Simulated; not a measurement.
System: the U⁵⁰⁺ ion, configuration [Kr] 4d5 5s1 (4d3/2: 4, 4d5/2: 1). Level of theory: Dirac Kohn-Sham, PBEsol, spin-unpolarised, spherical densities, point nucleus. Computed with the in-house radial solver.

Wanted: the electron density ρ(r) on a logarithmic scale.

The density falls from 2.8×10⁶ electrons/bohr³ at the inner end (r = 0.00055 bohr) to 0.001 at r = 1.05 bohr, a common measure of the size of an atom or ion. The highest occupied orbital, 5s (⟨r⟩ = 0.513 bohr, −2023 eV), is also the most diffuse and sets the fall-off far out: over the last part drawn ln ρ falls by 18 per bohr, against 2√(−2ε) = 24 for the pure exponential. The steps in the slope mark the shells; the radial density has its minima at 0.018, 0.075 and 0.24 bohr.

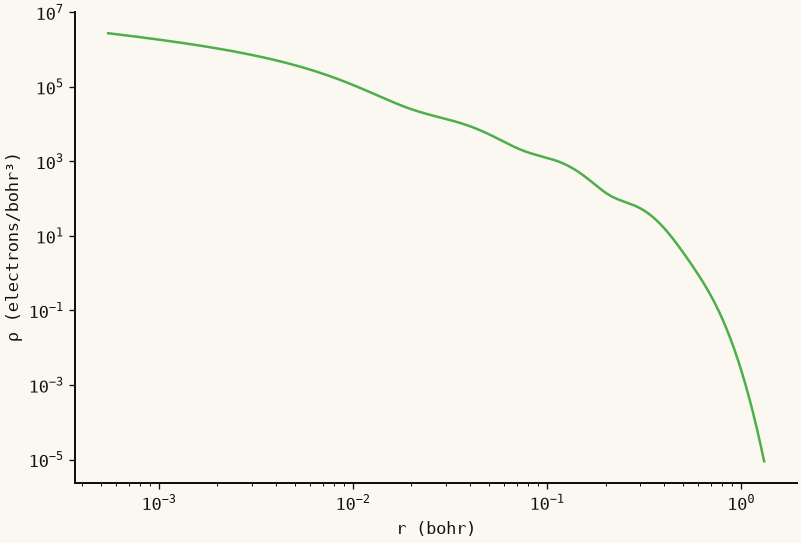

The run behind this took 0.13 s of wall time on one thread (processor not recorded).
